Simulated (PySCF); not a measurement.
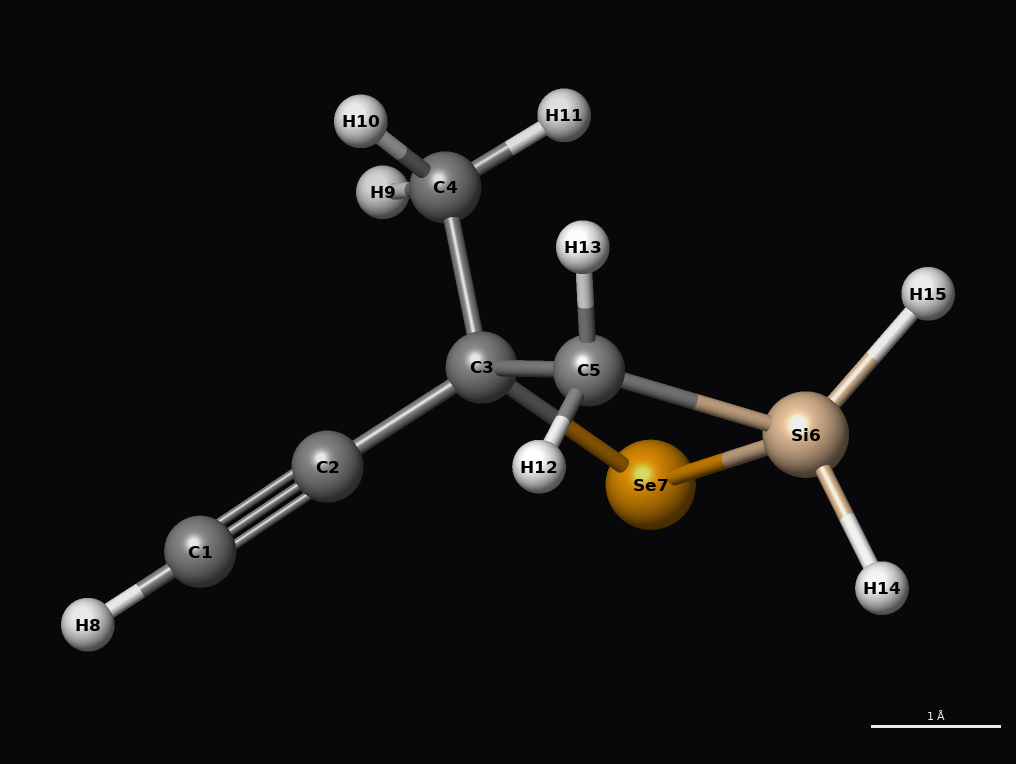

The view is orthographic, and the bar gives the scale. The computed structure is the end point of a GFN2-xTB optimisation. No frequency run is at hand to confirm it as a minimum.

Reconstruct the coordinates (Å) as seen: x to the right, y up, z towards the viewer, origin at the mean of the atomic positions.

```xyz
15
C5H8SeSi
C   -2.51  -1.44  -0.07
C   -1.52  -0.77  -0.18
C   -0.31   0.00  -0.28
C   -0.60   1.40  -0.78
C    0.52  -0.02   1.02
Si   2.22  -0.52   0.30
Se   1.01  -0.92  -1.60
H   -3.39  -2.01   0.01
H   -1.08   1.37  -1.75
H   -1.26   1.92  -0.08
H    0.33   1.97  -0.87
H    0.13  -0.77   1.70
H    0.48   0.94   1.53
H    2.81  -1.72   0.89
H    3.17   0.58   0.17
```

Timing: the TDDFT B3LYP/def2-SVPD run behind this (15 atoms in its input) took 52 s on one thread of Arm Neoverse V2, with a peak memory of 0.88 GiB. The host was shared, so the time is rough.
